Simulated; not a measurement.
```
CELL_PARAMETERS angstrom
4.97946 0.00000 0.00000
0.00000 4.97946 0.00000
0.00000 0.00000 9.53966
ATOMIC_POSITIONS crystal
N 0.50000 0.00000 0.25000
N 0.00000 0.50000 0.75000
Ga 0.29211 0.70789 0.14178
Ga 0.79211 0.20789 0.64178
N 0.00000 0.00000 0.50000
N 0.50000 0.50000 0.00000
Ga 0.29211 0.29211 0.85822
Ga 0.79211 0.79211 0.35822
N 0.00000 0.50000 0.25000
N 0.50000 0.00000 0.75000
Ga 0.70789 0.29211 0.14178
Ga 0.20789 0.79211 0.64178
Sb 0.00000 0.00000 0.00000
Sb 0.50000 0.50000 0.50000
Ga 0.20789 0.20789 0.35822
Ga 0.70789 0.70789 0.85822
```

Space group I-42m; started from the ordered alloy on zincblende lattice prototype, which need not be the ambient phase.

Level of theory: DFT, r2SCAN, plane waves, PAW.

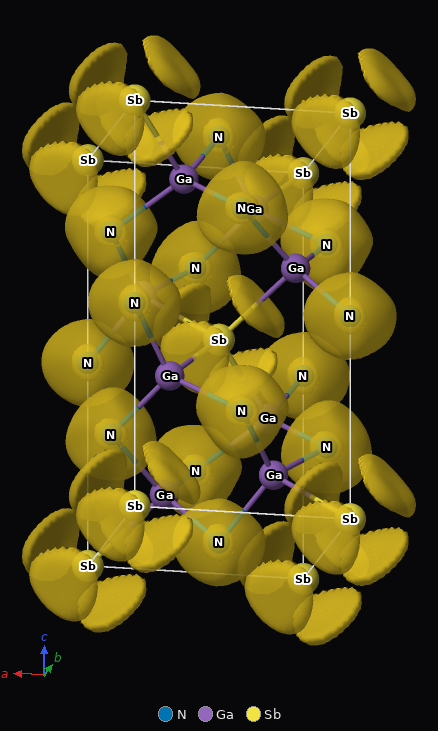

Ga4SbN3. Isosurface of the ELF at 0.6 (yellow), seen at an oblique angle. Core shells and regions of very low density are left out. Sticks mark near contacts.

Identify the bonds, lone pairs and shells in this picture.

The surface consists of eight regions between bonded Ga–Sb atoms (shared pairs) and six regions wrapped around N (the valence shell of each), counted in one cell of 16 atoms. Regions shared between cells count once.

Values along some short contacts:
Ga–N (1.99 Å): the ELF peaks at about 0.85 in the valence shell of N, 0.7 Å from its nucleus, and is about 0.45 at the midpoint. Ga–Sb (2.46 Å): the ELF peaks at about 0.70 between the atoms.

Cost: the r2SCAN single point behind this (8 atoms in its input) took 26 s of wall time on 4 threads of Arm Neoverse V1, with a peak memory of 0.9 GiB. The command was `dft run input.yaml --threads 4 --pin off --max-ram 6451MiB --backend cpu --events-out ev --progress --plain --runs-dir out`. The host was shared with other jobs. The program was a development build.
